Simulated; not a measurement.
# Geometry relaxation of C3H5Al (part 2 of 2)

The same run, continued: C3H5Al; RKS PBE-D4/def2-SVP.

Geometry of the input (Å):
```
C  -0.1939  1.7233  -0.9634
C  0.0991  0.4754  -0.7349
C  0.3690  -0.7663  -0.4413
Al -0.0384  -1.3643  1.3531
H  0.5334  2.5086  -0.7901
H  -1.1687  2.0076  -1.3435
H  0.2226  -1.7222  2.8071
H  0.2665  -2.8643  1.7720
H  -0.6731  -0.3228  2.3624
```

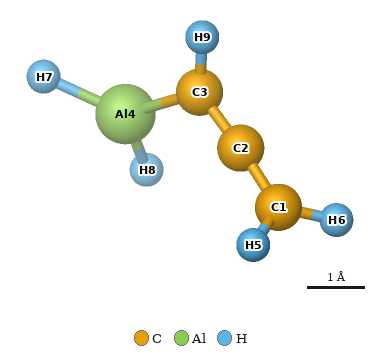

**Figure 1.** The geometry at step 20 of the log (ball-and-stick view, seen at an oblique angle; atoms are numbered from 1 in the order of the input).

Trajectory as extended XYZ, continued
```
9
Properties=species:S:1:pos:R:3:forces:R:3 step=9 energy=-9773.76434
C    -0.1999    1.7741   -1.0223   -0.0572   0.1573   0.1711
C    -0.0933    0.6355   -0.3439   -0.0822   0.0993   0.1230
C     0.0373   -0.4436    0.3859   -1.1766  -0.2755   2.1609
Al    0.3022   -1.8644    1.7207    0.0494  -0.0653  -1.4426
H     0.3599    2.6776   -0.6827   -0.0916  -0.3436  -0.1470
H    -0.9125    1.9347   -1.8598    0.2419  -0.2351   0.1202
H     1.0640   -1.3642    2.9730    0.2777   0.0878   0.5540
H    -0.3269   -3.3197    1.4321    0.0188   0.2491   0.1361
H    -0.8142   -0.3549    1.4184    0.8198   0.3260  -1.6758
9
Properties=species:S:1:pos:R:3:forces:R:3 step=10 energy=-9774.17232
C    -0.2125    1.7743   -1.0079   -0.0286   0.2749  -0.0179
C    -0.1347    0.6659   -0.2904    0.3118  -0.1348  -0.0955
C    -0.0239   -0.3962    0.4692   -0.7206  -0.3201   1.3166
Al    0.4698   -1.9072    1.6310   -0.6025   0.2349  -0.8009
H     0.3688    2.6744   -0.7095   -0.1420  -0.2231  -0.0471
H    -0.8888    1.8944   -1.8774    0.1753  -0.1712   0.0715
H     1.0475   -1.4269    3.0102    0.3408  -0.0067   0.2551
H    -0.3695   -3.2856    1.4761    0.3068   0.1819  -0.0562
H    -0.8401   -0.3182    1.3201    0.3589   0.1642  -0.6255
9
Properties=species:S:1:pos:R:3:forces:R:3 step=11 energy=-9774.31932
C    -0.1775    1.7540   -1.0310   -0.1897   0.0718   0.1367
C    -0.1727    0.6925   -0.2408    0.3648  -0.0645  -0.2054
C    -0.1528   -0.3205    0.5940    0.8740  -0.5509  -0.4806
Al    0.3999   -1.9000    1.6333    0.3472   0.5762  -0.0588
H     0.3578    2.6722   -0.7230    0.0224  -0.1009  -0.0761
H    -0.8045    1.8260   -1.9403    0.1650  -0.1427   0.0509
H     1.2019   -1.5204    3.0125   -0.1991  -0.1963  -0.4156
H    -0.2802   -3.3298    1.4106    0.0402   0.0395  -0.0555
H    -0.9553   -0.1989    1.3061   -1.4247   0.3678   1.1043
9
Properties=species:S:1:pos:R:3:forces:R:3 step=12 energy=-9774.46468
C    -0.1703    1.7221   -1.0263   -0.1187  -0.0490   0.0450
C    -0.2015    0.6974   -0.1918    0.3285  -0.1703  -0.1920
C    -0.2461   -0.2834    0.6854    0.4355  -0.0594  -0.2507
Al    0.4018   -1.8815    1.6158    0.1883   0.3443   0.0316
H     0.3677    2.6453   -0.7498    0.0942  -0.0413  -0.0860
H    -0.7318    1.7276   -1.9792    0.0555  -0.0447   0.1022
H     1.2371   -1.5758    2.9845   -0.1624  -0.1565  -0.3369
H    -0.1961   -3.3342    1.2896    0.0865   0.0747  -0.0254
H    -1.0443   -0.0426    1.3932   -0.9076   0.1021   0.7122
9
Properties=species:S:1:pos:R:3:forces:R:3 step=13 energy=-9774.56617
C    -0.1338    1.6834   -1.0341   -0.1543  -0.0214   0.1539
C    -0.2056    0.7046   -0.1469    0.2001  -0.2174   0.0513
C    -0.3170   -0.2240    0.7892   -0.5583   0.3876  -0.0614
Al    0.4026   -1.8413    1.6193    0.0172  -0.0205  -0.1214
H     0.4540    2.5948   -0.8164   -0.0300  -0.0792  -0.0551
H    -0.7500    1.6816   -1.9540    0.2297  -0.1056   0.0235
H     1.2700   -1.6402    2.9542    0.0001  -0.0253  -0.0696
H    -0.0836   -3.3220    1.1942    0.0709   0.2007  -0.0144
H    -1.2202    0.0381    1.4160    0.2246  -0.1189   0.0930
9
Properties=species:S:1:pos:R:3:forces:R:3 step=14 energy=-9774.63588
C    -0.1524    1.6622   -1.0026    0.0873  -0.4378  -0.3331
C    -0.2652    0.7203   -0.0759   -0.0421  -0.1460   0.1690
C    -0.4487   -0.1685    0.8957   -0.4295   0.6176  -0.1242
Al    0.3959   -1.8060    1.5889   -0.0084   0.0355   0.0182
H     0.5061    2.5399   -0.8547   -0.1253  -0.0744   0.0197
H    -0.6267    1.5461   -2.0120    0.1698   0.0775   0.5421
H     1.3295   -1.6872    2.8973   -0.0533   0.0171  -0.1299
H     0.0122   -3.2797    1.0556    0.0410   0.1910  -0.0437
H    -1.3340    0.1478    1.5291    0.3606  -0.2804  -0.1181
9
Properties=species:S:1:pos:R:3:forces:R:3 step=15 energy=-9774.70879
C    -0.1001    1.5716   -0.9937    0.0716   0.1190  -0.3848
C    -0.2989    0.7048   -0.0247   -0.0954   0.1946  -0.1294
C    -0.5341   -0.1226    0.9622   -0.2151  -0.3543   0.5500
Al    0.3862   -1.7469    1.5627   -0.0605   0.1211  -0.1057
H     0.5475    2.4522   -0.8414    0.0062  -0.0208  -0.0564
H    -0.5799    1.4470   -1.9853    0.0973   0.0375   0.1556
H     1.3477   -1.6294    2.8277    0.0778  -0.0493   0.0696
H     0.0469   -3.1595    0.9006    0.0490  -0.0487  -0.0324
H    -1.3987    0.1579    1.6135    0.0691   0.0009  -0.0665
9
Properties=species:S:1:pos:R:3:forces:R:3 step=16 energy=-9774.74711
C    -0.0886    1.5206   -0.9960    0.0420   0.0210  -0.1689
C    -0.3436    0.7105    0.0128   -0.0428   0.1852  -0.1802
C    -0.5988   -0.0799    1.0288   -0.1047  -0.3209   0.3779
Al    0.3708   -1.7101    1.5472   -0.0202   0.0601  -0.0995
H     0.6112    2.3665   -0.8801   -0.0029  -0.0287  -0.0429
H    -0.5774    1.3881   -1.9799    0.0642   0.0162   0.1030
H     1.3141   -1.6625    2.8356    0.0164  -0.0093   0.0483
H     0.1634   -3.0876    0.7578    0.0297   0.0273  -0.0324
H    -1.4345    0.2294    1.6953    0.0182   0.0490  -0.0053
9
Properties=species:S:1:pos:R:3:forces:R:3 step=17 energy=-9774.77503
C    -0.0773    1.4658   -0.9964   -0.0220  -0.1052   0.2023
C    -0.3884    0.7053    0.0440    0.0639   0.2313  -0.2968
C    -0.6636   -0.0584    1.0814    0.0570  -0.1141   0.1858
Al    0.3752   -1.6761    1.5176   -0.1338  -0.0582  -0.0618
H     0.6687    2.2787   -0.9101   -0.0403  -0.1312  -0.0183
H    -0.5788    1.3374   -1.9710   -0.0008   0.0041   0.0233
H     1.2584   -1.6733    2.8587   -0.0235  -0.0156  -0.0529
H     0.2652   -3.0095    0.6107    0.0816   0.2050   0.0595
H    -1.4427    0.3050    1.7867    0.0179  -0.0163  -0.0411
9
Properties=species:S:1:pos:R:3:forces:R:3 step=18 energy=-9774.78765
C    -0.0891    1.4325   -0.9883    0.2426  -0.1569   0.3929
C    -0.4180    0.7080    0.0756    0.1722   0.3020  -0.4343
C    -0.6862   -0.0296    1.1339   -0.2731   0.0223   0.0633
Al    0.3276   -1.6472    1.5195    0.3252  -0.3284  -0.1966
H     0.7425    2.1709   -0.9470   -0.2766  -0.1764   0.0172
H    -0.5960    1.2952   -1.9551   -0.0733   0.0066  -0.0552
H     1.2188   -1.6900    2.8571   -0.1186  -0.0347  -0.0098
H     0.3758   -2.9026    0.4863   -0.0337   0.2736   0.1770
H    -1.4589    0.3379    1.8395    0.0351   0.0919   0.0456
9
Properties=species:S:1:pos:R:3:forces:R:3 step=19 energy=-9774.82985
C    -0.0973    1.3907   -1.0052   -0.0271  -0.1465   0.3019
C    -0.4302    0.6949    0.0753    0.2090   0.1620  -0.4315
C    -0.6891   -0.0298    1.1474   -0.1847   0.1879   0.2346
Al    0.3482   -1.6486    1.5113    0.0010  -0.0231  -0.1708
H     0.7503    2.1029   -0.9858   -0.0993  -0.1087   0.0006
H    -0.6611    1.2993   -1.9488   -0.0210  -0.0020   0.0263
H     1.0615   -1.7662    2.9355   -0.0176  -0.0611   0.0622
H     0.5101   -2.7901    0.3900    0.0249   0.1123   0.0698
H    -1.3758    0.4220    1.9017    0.1149  -0.1207  -0.0931
9
Properties=species:S:1:pos:R:3:forces:R:3 step=20 energy=-9774.86202
C    -0.1126    1.3567   -1.0193   -0.0673  -0.0954   0.1832
C    -0.4329    0.6971    0.0834    0.1627   0.0860  -0.2700
C    -0.6720    0.0040    1.1814   -0.1029   0.0754   0.1401
Al    0.3543   -1.6304    1.5079   -0.0421   0.0230  -0.0651
H     0.7594    2.0343   -1.0372   -0.0414  -0.0319  -0.0178
H    -0.7155    1.2739   -1.9391    0.0052  -0.0132   0.0141
H     0.9218   -1.8763    2.9838   -0.0238  -0.0450   0.0174
H     0.6399   -2.6590    0.3128    0.0303   0.0717   0.0248
H    -1.3260    0.4747    1.9477    0.0793  -0.0707  -0.0267
9
Properties=species:S:1:pos:R:3:forces:R:3 step=21 energy=-9774.88041
C    -0.1284    1.3248   -1.0323   -0.0159  -0.0151   0.0815
C    -0.4318    0.6989    0.0909    0.0672   0.0073  -0.0318
C    -0.6561    0.0380    1.2138    0.0693   0.0378   0.0394
Al    0.3366   -1.6212    1.5090    0.1394  -0.0448   0.0105
H     0.7393    2.0068   -1.0769   -0.0140  -0.0817  -0.0454
H    -0.7388    1.2088   -1.9424   -0.0380   0.0338  -0.0023
H     0.7911   -1.9926    3.0160   -0.1035  -0.0096  -0.1779
H     0.7598   -2.5241    0.2408   -0.0416   0.1146   0.1527
H    -1.2551    0.5356    2.0025   -0.0629  -0.0422  -0.0267
9
Properties=species:S:1:pos:R:3:forces:R:3 step=22 energy=-9774.86782 accepted=F
C    -0.1526    1.3178   -1.0452    0.0109  -0.0820  -0.0595
C    -0.4116    0.7178    0.1016    0.0306  -0.0108   0.1472
C    -0.5946    0.0833    1.2497   -0.2664   0.0422   0.0068
Al    0.3920   -1.5846    1.5187   -0.0924  -0.3101   0.2494
H     0.7637    1.9228   -1.1619   -0.1193   0.1036  -0.0057
H    -0.8214    1.2146   -1.9199    0.1122  -0.0552   0.0675
H     0.6481   -2.1267    3.0542   -0.0434   0.1768  -0.5131
H     0.8594   -2.4136    0.2093    0.0262   0.1621   0.2301
H    -1.2664    0.5436    2.0149    0.3417  -0.0265  -0.1226
9
Properties=species:S:1:pos:R:3:forces:R:3 step=23 energy=-9774.89514
C    -0.1363    1.3111   -1.0381   -0.0198  -0.0142   0.0312
C    -0.4215    0.7026    0.0984    0.0430   0.0025   0.0021
C    -0.6332    0.0558    1.2321    0.0269   0.0145   0.0377
Al    0.3459   -1.6111    1.5202    0.0630  -0.0138  -0.1209
H     0.7404    1.9778   -1.1130   -0.0204  -0.0401  -0.0336
H    -0.7684    1.1908   -1.9340   -0.0041   0.0122   0.0191
H     0.7174   -2.0599    3.0171   -0.0539  -0.0213  -0.0637
H     0.8128   -2.4422    0.2228   -0.0125   0.0637   0.1407
H    -1.2405    0.5501    2.0161   -0.0223  -0.0034  -0.0127
9
Properties=species:S:1:pos:R:3:forces:R:3 step=24 energy=-9774.90520
C    -0.1456    1.3017   -1.0435   -0.0196  -0.0045  -0.0026
C    -0.4116    0.7089    0.1053    0.0215   0.0136   0.0066
C    -0.6107    0.0737    1.2478    0.0151   0.0050   0.0171
Al    0.3513   -1.6040    1.5182    0.0272  -0.0074  -0.0340
H     0.7316    1.9637   -1.1457   -0.0181  -0.0277  -0.0238
H    -0.7947    1.1710   -1.9261    0.0086   0.0050   0.0309
H     0.6380   -2.1205    3.0108   -0.0366  -0.0124  -0.0488
H     0.8740   -2.3893    0.2223    0.0054   0.0296   0.0645
H    -1.2158    0.5698    2.0324   -0.0035  -0.0012  -0.0101
9
Properties=species:S:1:pos:R:3:forces:R:3 step=25 energy=-9774.91351
C    -0.1631    1.2931   -1.0484    0.0475   0.0108  -0.0442
C    -0.3958    0.7228    0.1186    0.0060   0.0484  -0.0429
C    -0.5744    0.1016    1.2717   -0.0415  -0.0425  -0.0547
Al    0.3575   -1.5947    1.5127    0.0104  -0.0448   0.0538
H     0.7295    1.9259   -1.2046   -0.0887  -0.0102   0.0178
H    -0.8477    1.1580   -1.9042    0.0382  -0.0214   0.0460
H     0.5135   -2.2014    2.9893   -0.0189  -0.0070  -0.0291
H     0.9830   -2.3241    0.2337   -0.0028   0.0371   0.0102
H    -1.1859    0.5937    2.0526    0.0497   0.0295   0.0431
9
Properties=species:S:1:pos:R:3:forces:R:3 step=26 energy=-9774.91389
C    -0.1766    1.2672   -1.0626    0.0264   0.0973  -0.0302
C    -0.3803    0.7260    0.1249   -0.0175   0.0602  -0.0815
C    -0.5419    0.1246    1.2922    0.0995   0.0463  -0.0388
Al    0.3693   -1.5836    1.5190   -0.0219  -0.2330   0.1916
H     0.6946    1.9268   -1.2515   -0.1459  -0.1384   0.0365
H    -0.8864    1.1107   -1.8972    0.0895  -0.0063   0.1041
H     0.3559   -2.3152    2.9741    0.0273   0.1355  -0.2909
H     1.0917   -2.2246    0.2336   -0.0323   0.0521   0.1194
H    -1.1098    0.6431    2.0890   -0.0250  -0.0138  -0.0100
9
Properties=species:S:1:pos:R:3:forces:R:3 step=27 energy=-9774.92248
C    -0.1849    1.2705   -1.0623   -0.0093   0.0302  -0.0342
C    -0.3753    0.7388    0.1287    0.0179  -0.0268  -0.0208
C    -0.5186    0.1368    1.2966    0.0138  -0.0171   0.0467
Al    0.3616   -1.5914    1.5214   -0.0150   0.0214   0.0127
H     0.6828    1.9190   -1.2667    0.0046   0.0097  -0.0030
H    -0.8959    1.0938   -1.8859   -0.0036  -0.0010  -0.0123
H     0.3198   -2.3346    2.9399   -0.0059  -0.0006  -0.0067
H     1.1224   -2.2086    0.2597    0.0043  -0.0061  -0.0020
H    -1.0953    0.6507    2.0900   -0.0067  -0.0096   0.0195
9
Properties=species:S:1:pos:R:3:forces:R:3 step=28 energy=-9774.92295
C    -0.1928    1.2720   -1.0666    0.0138  -0.0125   0.0195
C    -0.3710    0.7343    0.1250   -0.0076   0.0479   0.0005
C    -0.5044    0.1430    1.3003    0.0234  -0.0517  -0.0096
Al    0.3648   -1.5917    1.5245   -0.0177   0.0248  -0.0020
H     0.6734    1.9227   -1.2737   -0.0123   0.0010   0.0014
H    -0.9051    1.0940   -1.8889   -0.0059  -0.0075  -0.0034
H     0.2877   -2.3493    2.9328   -0.0016  -0.0051   0.0064
H     1.1447   -2.2041    0.2714    0.0009  -0.0010   0.0022
H    -1.0809    0.6541    2.0966    0.0071   0.0042  -0.0150
9
Properties=species:S:1:pos:R:3:forces:R:3 step=29 energy=-9774.92319
C    -0.1931    1.2725   -1.0671    0.0022  -0.0021   0.0101
C    -0.3676    0.7379    0.1261   -0.0021   0.0227  -0.0022
C    -0.4973    0.1454    1.3012    0.0176  -0.0359  -0.0037
Al    0.3647   -1.5922    1.5247   -0.0055   0.0196   0.0025
H     0.6644    1.9336   -1.2754    0.0017  -0.0023  -0.0040
H    -0.9035    1.0837   -1.8887   -0.0082   0.0009  -0.0027
H     0.2786   -2.3540    2.9302   -0.0047  -0.0037   0.0077
H     1.1468   -2.2072    0.2745    0.0014   0.0004  -0.0023
H    -1.0764    0.6553    2.0960   -0.0024   0.0004  -0.0054
9
Properties=species:S:1:pos:R:3:forces:R:3 step=30 energy=-9774.92324
C    -0.1956    1.2735   -1.0677   -0.0022   0.0025  -0.0062
C    -0.3630    0.7425    0.1277    0.0098  -0.0101  -0.0003
C    -0.4865    0.1482    1.3024   -0.0151  -0.0165   0.0026
Al    0.3687   -1.5917    1.5270   -0.0133   0.0025   0.0009
H     0.6596    1.9348   -1.2837    0.0024   0.0115  -0.0035
H    -0.9103    1.0792   -1.8844   -0.0010   0.0006  -0.0038
H     0.2593   -2.3630    2.9268    0.0023   0.0047  -0.0033
H     1.1570   -2.2027    0.2789    0.0077  -0.0021   0.0022
H    -1.0725    0.6542    2.0945    0.0094   0.0068   0.0114
```

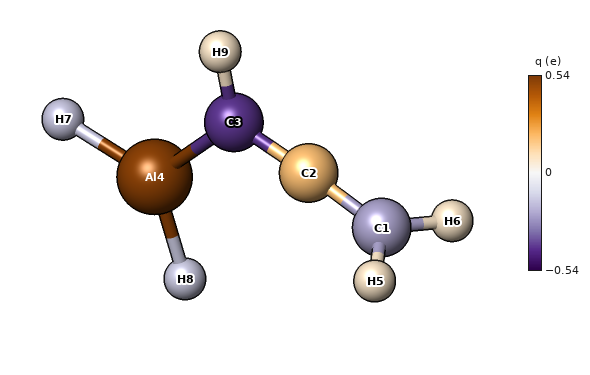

**Figure 2.** Mulliken charges, as the colour of each atom (ball-and-stick view, seen at a tilt; atoms are numbered from 1 in the order of the input). By element: C −0.41 to +0.19, Al +0.51 and H −0.15 to +0.07 e.

Results in brief

| quantity | value |
| --- | --- |
| outcome | converged |
| total energy | −9774.9233 eV |
| mean-field energy | −9774.7673 eV |
| dispersion energy | −0.1560 eV |
| SCF solution under orbital rotations | stable |
| largest force (length of the vector) at the end | 0.022 eV/Å |
| dipole moment | 0.68 D |
| wall time | 44 s (CPU time 83 s) |
| peak memory | 0.15 GiB |

Hardware: 2 threads of Arm Neoverse V1. The host was shared with other jobs. The program was a development build.
